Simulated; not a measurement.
## PbO2 monolayer (2H), mode at Γ of 102.2i cm⁻¹, pattern of space group no. 8: energy from the parent against largest atomic shift, fitted and tested on a withheld row

System: PbO2 monolayer (2H), mode at Γ of 102.2i cm⁻¹, pattern of space group no. 8, 1 Pb and 2 O in the cell. Cell as run: a = 3.273, b = 3.273, c = 28.700 Å, angles 90.0, 90.0, 120.0°, 3 atoms. From the study “PbO2 monolayer (2H): a soft mode frozen in”.

Method: DFT PBE, scalar-relativistic, plane waves, PAW. Settings shared by all rows: cutoff 420 eV. Each path keeps the symmetry of its pattern, so a lower phase may lie along a pattern not tried. In a sheet or slab the interpolated bending branch near Γ is rough, since the rotational sum rule isn't imposed. Spin-orbit coupling is left out, which can matter for the heavy elements here. A phonon run warned that its eigensolver left some bands unconverged in a pass. The starting cell was built on a prototype and not taken from a measurement.

Results; the value marked ? is withheld:

```tsv
largest atomic shift (Å)	energy from the parent (meV/atom)
0	0.00
0.04	-0.32
0.08	-1.17
0.14	?
0.22	-0.51
0.32	17.00
```

Q: What energy from the parent should the row at largest atomic shift = 0.14 Å hold? Fit a suitable law to the other rows.

**Law.** Measured from the parent, where it is zero, the energy is expanded in even powers of the amplitude, as for a mode whose two signs are alike. In symbols, E = c2 u² + c4 u⁴ + c6 u⁶, with energy from the parent in meV/atom.

**Fit.** Least squares on 4 rows gives c2 = -211.381, c4 = 4565.64 and c6 = -8595.01.

```tsv
largest atomic shift (Å)	computed	fit	computed − fit
0.04	-0.32	-0.327	0.007
0.08	-1.17	-1.168	-0.002
0.22	-0.51	-0.510	0.000
0.32	17.00	17.000	0.000
```

The quadratic term is negative, so the parent is unstable along this mode; the fit's minimum lies at u = 0.158 Å, 2.57 meV/atom down.

**Prediction.** At largest atomic shift = 0.14 Å the law predicts -2.454 meV/atom. The computed value is -2.46 meV/atom, within one unit of its last digit of the prediction. The row lies between fitted rows, so this is an interpolation.

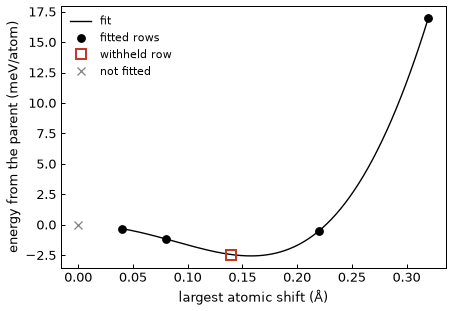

The rows, the fitted law and the withheld row.

Wall times in the study that this comes from, which may hold more runs than are used here (PBE, PbO2, 3 atoms, cutoff 420 eV), all on 8 threads of Arm Neoverse V2, shared host:

| run | k-mesh | q-mesh | runs | wall time |
| --- | --- | --- | --- | --- |
| SCF | 6×6×1 | – | 1 | 0.67 s |
| cell relaxation | 6×6×1 | – | 1 | 5.8 s |
| cell relaxation | 15×15×1 | – | 1 | 15 s |
| cell relaxation | 18×18×1 | – | 1 | 14 s |
| DFPT phonons | 18×18×1 | – | 1 | 42 s |
| DFPT phonons | 18×18×1 | 6×6×1 | 1 | 9.2 min |
| SCF | 18×18×1 | – | 6 | 2.1 to 6.8 s each |

[Logs are printed without paths, hosts, clocks, repeated set-up lines and the standing remarks that a program may print on its own settings, such as how far it seeks lower states.]

[Hosts, paths, dates, database ids (printed as entryN), source tags and the programs' standing remarks are cut or masked in the printed files.]
